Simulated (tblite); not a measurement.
**CH5AlBF (SMILES C[B](F)[AlH2]): levels of theory compared**

Aim: a comparison of 3 runs (GFN2-xTB, GFN1-xTB, IPEA1-xTB) of CH5AlBF. Input form: a Python script.

The calculation is run with tblite 0.8.0.

32 further runs of the same task are left out: 32 set aside as unsound or not needed.

**1. Starting point**

The species is CH5AlBF (9 atoms), meant as a singlet with charge 0. SMILES: `C[B](F)[AlH2]`. The Al4–H9 distance was set to 2.036 Å, away from the relaxed value.

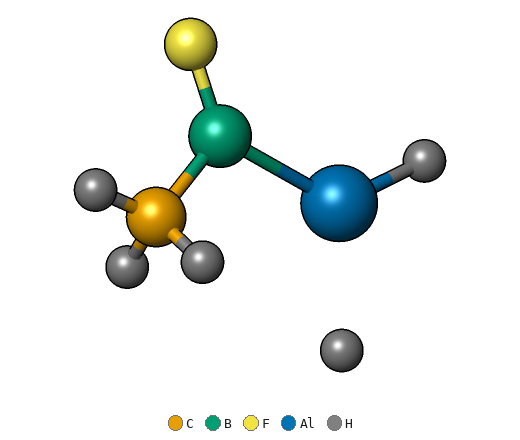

Viewed from a chosen angle; carbon amber, boron teal, fluorine yellow, aluminium blue, hydrogen grey.

**2. Energy and forces at GFN2-xTB (run 1)**

Contents of input.xyz:

```xyz
9

C      0.575708     0.814466    -0.803751
B      1.079378    -0.657274    -0.482741
F      2.175478    -1.076314    -1.101861
Al    -0.233832    -1.556774     0.903359
H     -0.415482     0.762466    -1.263001
H      0.424488     1.365926     0.128539
H      1.220908     1.401236    -1.452841
H     -0.247722    -2.977814     1.562399
H     -1.760460    -0.333790     1.467810
```

Contents of job.py:

```python
import json
import numpy as np
from tblite.interface import Calculator
from tblite.interface import symbols_to_numbers

symbols = list(map(str, np.loadtxt("input.xyz", skiprows=2, usecols=0, dtype=str, ndmin=1)))
numbers = np.array(symbols_to_numbers(symbols))
positions = np.loadtxt("input.xyz", skiprows=2, usecols=(1, 2, 3), ndmin=2) / 0.529177210903

tb = Calculator("GFN2-xTB", numbers, positions, charge=0, uhf=0)
tb.set("accuracy", 0.1)
res = tb.singlepoint()

print(f"total energy: {res.get('energy') * 27.211386:.8f} eV")
eps = np.atleast_2d(res.get("orbital-energies")) * 27.211386
occ = np.atleast_2d(res.get("orbital-occupations"))
filled = occ.sum(axis=0) if eps.shape[0] == 1 else occ[0]
homo = np.nonzero(filled > 0.5)[0].max()
print("  MO   occupation   energy/eV")
for i in range(max(0, homo - 4), min(eps.shape[1], homo + 5)):
    print(f"{i + 1:4d} {filled[i]:10.4f} {eps[0, i]:12.4f}")
mu = res.get("dipole") * 2.541746
print(f"Dipole moment: {np.linalg.norm(mu):.4f} D, components " + " ".join(f"{c:.4f}" for c in mu))
q = res.get("charges")
g = res.get("gradient")
print("atom     charge      dE/dx        dE/dy        dE/dz   (Eh/bohr)")
for i, s in enumerate(symbols):
    print(f"{s:<2}{i + 1:<3} {q[i]:9.4f} {g[i, 0]:12.7f} {g[i, 1]:12.7f} {g[i, 2]:12.7f}")
print(f"gradient norm {np.linalg.norm(g):.6f} Eh/bohr")
out = {k: np.asarray(res.get(k)).tolist() for k in ("energy", "gradient", "charges", "dipole", "orbital-energies", "orbital-occupations")}
out.update(symbols=symbols, positions=(positions * 0.529177210903).tolist())
json.dump(out, open("results.json", "w"))
```

Launch:

```console
$ python job.py
```

The log of the run:

```text
------------------------------------------------------------
  cycle        total energy    energy error   density error
------------------------------------------------------------
      1     -11.54557597254  -1.1632268E+01   6.2435048E-01
      2     -11.66982095305  -1.2424498E-01   5.1572001E-01
      3     -11.58056313327   8.9257820E-02   1.8510676E-01
      4     -11.64040696778  -5.9843835E-02   1.5956524E-01
      5     -11.69695840359  -5.6551436E-02   6.7077737E-02
      6     -11.70174354493  -4.7851413E-03   1.4401403E-02
      7     -11.70196191505  -2.1837012E-04   3.3860493E-03
      8     -11.70197412370  -1.2208659E-05   9.6305973E-04
      9     -11.70197518447  -1.0607680E-06   6.9245593E-04
     10     -11.70197548048  -2.9600742E-07   1.5753132E-04
     11     -11.70197551745  -3.6973780E-08   7.1228616E-05
     12     -11.70197552527  -7.8153732E-09   1.2509380E-05
     13     -11.70197552538  -1.1446133E-10   7.0851429E-06
     14     -11.70197552547  -8.5870866E-11   2.7477940E-06
     15     -11.70197552549  -2.0619950E-11   1.1706578E-06
------------------------------------------------------------

 total:                                   0.004 sec
total energy: -318.42697299 eV
  MO   occupation   energy/eV
   7     2.0000     -13.0686
   8     2.0000     -12.8790
   9     2.0000     -12.4037
  10     2.0000     -10.8041
  11     2.0000     -10.1155
  12     0.0000      -7.7200
  13     0.0000      -6.3182
  14     0.0000      -5.6167
  15     0.0000      -5.3305
Dipole moment: 1.8466 D, components 1.0802 0.8473 -1.2350
atom     charge      dE/dx        dE/dy        dE/dz   (Eh/bohr)
C 1     -0.2049   -0.0005045    0.0013739   -0.0004688
B 2      0.3011   -0.0000852   -0.0036615    0.0017516
F 3     -0.2459    0.0017792    0.0002892   -0.0014294
Al4      0.3538    0.0249496   -0.0172609   -0.0104557
H 5      0.0738   -0.0001673   -0.0000698   -0.0005162
H 6      0.0735    0.0005508    0.0004212    0.0002433
H 7      0.0577   -0.0000386    0.0000706    0.0000661
H 8     -0.1457   -0.0001440    0.0000296    0.0000991
H 9     -0.2634   -0.0263402    0.0188076    0.0107100
gradient norm 0.047085 Eh/bohr
```

Wall time 0.18 s (1 thread of Intel Xeon at 2.70GHz, shared host).

**3. Energy and forces at GFN1-xTB (run 2)**

Contents of calc.py:

```python
import json
import numpy as np
from tblite.interface import Calculator

symbols = ["C", "B", "F", "Al", "H", "H", "H", "H", "H"]
numbers = np.array([6, 5, 9, 13, 1, 1, 1, 1, 1])
positions = np.array([
    [0.575708, 0.814466, -0.803751],
    [1.079378, -0.657274, -0.482741],
    [2.175478, -1.076314, -1.101861],
    [-0.233832, -1.556774, 0.903359],
    [-0.415482, 0.762466, -1.263001],
    [0.424488, 1.365926, 0.128539],
    [1.220908, 1.401236, -1.452841],
    [-0.247722, -2.977814, 1.562399],
    [-1.760460, -0.333790, 1.467810],
]) / 0.529177210903

xtb = Calculator("GFN1-xTB", numbers, positions, charge=0, uhf=0)
xtb.set("accuracy", 0.1)
res = xtb.singlepoint()

print(f"Total energy: {res.get('energy') * 2625.4996:.8f} kJ/mol")
eps = np.atleast_2d(res.get("orbital-energies")) * 27.211386
occ = np.atleast_2d(res.get("orbital-occupations"))
filled = occ.sum(axis=0) if eps.shape[0] == 1 else occ[0]
homo = np.nonzero(filled > 0.5)[0].max()
print("  MO   occupation   energy/eV")
for i in range(max(0, homo - 4), min(eps.shape[1], homo + 5)):
    print(f"{i + 1:4d} {filled[i]:10.4f} {eps[0, i]:12.4f}")
mu = res.get("dipole") * 2.541746
print(f"dipole: {np.linalg.norm(mu):.4f} D, components " + " ".join(f"{c:.4f}" for c in mu))
q = res.get("charges")
g = res.get("gradient")
print("atom     charge      dE/dx        dE/dy        dE/dz   (Eh/bohr)")
for i, s in enumerate(symbols):
    print(f"{s:<2}{i + 1:<3} {q[i]:9.4f} {g[i, 0]:12.7f} {g[i, 1]:12.7f} {g[i, 2]:12.7f}")
print(f"gradient norm {np.linalg.norm(g):.6f} Eh/bohr")
out = {k: np.asarray(res.get(k)).tolist() for k in ("energy", "gradient", "charges", "dipole", "orbital-energies", "orbital-occupations")}
out.update(symbols=symbols, positions=(positions * 0.529177210903).tolist())
json.dump(out, open("results.json", "w"))
```

Launch:

```console
$ python calc.py
```

The log of the run:

```text
------------------------------------------------------------
  cycle        total energy    energy error   density error
------------------------------------------------------------
      1     -12.57453810331  -1.2662632E+01   4.9647968E-01
      2     -12.63824953880  -6.3711435E-02   2.8349855E-01
      3     -12.63961384263  -1.3643038E-03   7.4502764E-02
      4     -12.64043242505  -8.1858242E-04   7.3614369E-03
      5     -12.64044394239  -1.1517341E-05   1.1326254E-03
      6     -12.64044466293  -7.2054501E-07   2.8772135E-04
      7     -12.64044468597  -2.3037110E-08   2.7107761E-05
      8     -12.64044468706  -1.0835262E-09   1.0091545E-05
      9     -12.64044468708  -2.0932589E-11   6.7456562E-06
     10     -12.64044468715  -7.7482909E-11   1.2268094E-06
------------------------------------------------------------

 total:                                   0.004 sec
Total energy: -33187.48246994 kJ/mol
  MO   occupation   energy/eV
   7     2.0000     -14.4002
   8     2.0000     -14.1756
   9     2.0000     -13.6999
  10     2.0000     -11.7258
  11     2.0000     -11.0832
  12     0.0000      -7.7448
  13     0.0000      -6.4883
  14     0.0000      -4.0635
  15     0.0000      -3.4429
dipole: 1.8296 D, components 1.3777 0.2669 -1.1739
atom     charge      dE/dx        dE/dy        dE/dz   (Eh/bohr)
C 1     -0.1944   -0.0067056   -0.0004461    0.0050369
B 2      0.3473    0.0238393   -0.0122826   -0.0120729
F 3     -0.2649   -0.0104436    0.0056023    0.0051898
Al4      0.2794    0.0206786   -0.0209396   -0.0055432
H 5      0.0608    0.0011734    0.0014336    0.0014985
H 6      0.0582   -0.0011748   -0.0000338   -0.0019868
H 7      0.0519   -0.0010345   -0.0011726    0.0012405
H 8     -0.1302    0.0024081    0.0037428   -0.0035063
H 9     -0.2082   -0.0287411    0.0240959    0.0101435
gradient norm 0.059635 Eh/bohr
```

Run time: 0.16 s. Hardware: 1 thread of Intel Xeon at 2.70GHz, shared host.

**4. Energy and gradient at IPEA1-xTB (run 3)**

Contents of script.py:

```python
import json
import numpy as np
from tblite.interface import Calculator

symbols = ["C", "B", "F", "Al", "H", "H", "H", "H", "H"]
numbers = np.array([6, 5, 9, 13, 1, 1, 1, 1, 1])
positions = np.array([
    [0.575708, 0.814466, -0.803751],
    [1.079378, -0.657274, -0.482741],
    [2.175478, -1.076314, -1.101861],
    [-0.233832, -1.556774, 0.903359],
    [-0.415482, 0.762466, -1.263001],
    [0.424488, 1.365926, 0.128539],
    [1.220908, 1.401236, -1.452841],
    [-0.247722, -2.977814, 1.562399],
    [-1.760460, -0.333790, 1.467810],
]) / 0.5291772

calc = Calculator("IPEA1-xTB", numbers, positions, charge=0, uhf=0)
calc.set("verbosity", 0)
calc.set("accuracy", 0.1)
calc.add("spin-polarization", 1.0)
result = calc.singlepoint()

print(f"total energy: {result.get('energy') * 2625.4996:.8f} kJ/mol")
eps = np.atleast_2d(result.get("orbital-energies")) * 27.211386
occ = np.atleast_2d(result.get("orbital-occupations"))
filled = occ.sum(axis=0) if eps.shape[0] == 1 else occ[0]
homo = np.nonzero(filled > 0.5)[0].max()
print(f"HOMO {eps[0, homo]:.4f} eV")
if homo + 1 < eps.shape[1]:
    print(f"LUMO {eps[0, homo + 1]:.4f} eV, gap {eps[0, homo + 1] - eps[0, homo]:.4f} eV")
mu = result.get("dipole") * 2.541746
print(f"|mu|: {np.linalg.norm(mu):.4f} D, components " + " ".join(f"{c:.4f}" for c in mu))
q = result.get("charges")
g = result.get("gradient")
print("atom     charge      dE/dx        dE/dy        dE/dz   (Eh/bohr)")
for i, s in enumerate(symbols):
    print(f"{s:<2}{i + 1:<3} {q[i]:9.4f} {g[i, 0]:12.7f} {g[i, 1]:12.7f} {g[i, 2]:12.7f}")
print(f"gradient norm {np.linalg.norm(g):.6f} Eh/bohr")
out = {k: np.asarray(result.get(k)).tolist() for k in ("energy", "gradient", "charges", "dipole", "orbital-energies", "orbital-occupations")}
out.update(symbols=symbols, positions=(positions * 0.529177210903).tolist())
json.dump(out, open("results.json", "w"))
```

Launch:

```console
$ python script.py
```

The log of the run:

```text
total energy: -35363.10576322 kJ/mol
HOMO -11.4824 eV
LUMO -7.6701 eV, gap 3.8123 eV
|mu|: 1.7245 D, components 1.2178 0.4054 -1.1517
atom     charge      dE/dx        dE/dy        dE/dz   (Eh/bohr)
C 1     -0.0975   -0.0135250    0.0003888    0.0076932
B 2      0.0473    0.0185700   -0.0021074   -0.0123869
F 3     -0.1116   -0.0053071    0.0035094    0.0023743
Al4      0.2903    0.0253533   -0.0111800   -0.0134151
H 5      0.0574    0.0065211   -0.0013888    0.0027320
H 6      0.0507    0.0019165   -0.0051473   -0.0044476
H 7      0.0423   -0.0011258   -0.0057935    0.0035360
H 8     -0.1127    0.0055057   -0.0105695    0.0007288
H 9     -0.1662   -0.0379086    0.0322884    0.0131853
gradient norm 0.068440 Eh/bohr
```

Wall time 0.21 s (1 thread of Intel Xeon at 2.70GHz, shared host).

**5. All runs side by side**

```tsv
run	level	spin polarization	energy (Eh)	dipole moment (D)	HOMO energy (eV)	LUMO energy (eV)	wall time
1	GFN2-xTB	–	-11.701976	1.85	-10.12	-7.72	0.18 s
2	GFN1-xTB	–	-12.640445	1.83	-11.08	-7.74	0.16 s
3	IPEA1-xTB	1	-13.469096	1.72	-11.48	-7.67	0.21 s
```

**6. Outcome**

```
                       quantity         value
            run 3: total energy  -13.46910 Eh
           run 3: dipole moment        1.72 D
             run 3: HOMO energy     -11.48 eV
             run 3: LUMO energy      -7.67 eV
           run 3: HOMO–LUMO gap       3.81 eV
run 3: largest force on an atom    2.649 eV/Å
```

**Reading.** The dipole moment (its size) runs from 1.72 D (IPEA1-xTB) to 1.85 D (GFN2-xTB). The HOMO–LUMO gap runs from 2.40 eV (GFN2-xTB) to 3.81 eV (IPEA1-xTB). Force-field and semi-empirical energies have zeros of their own, so their totals don't compare. All runs together took 0.55 s, the longest 0.21 s.
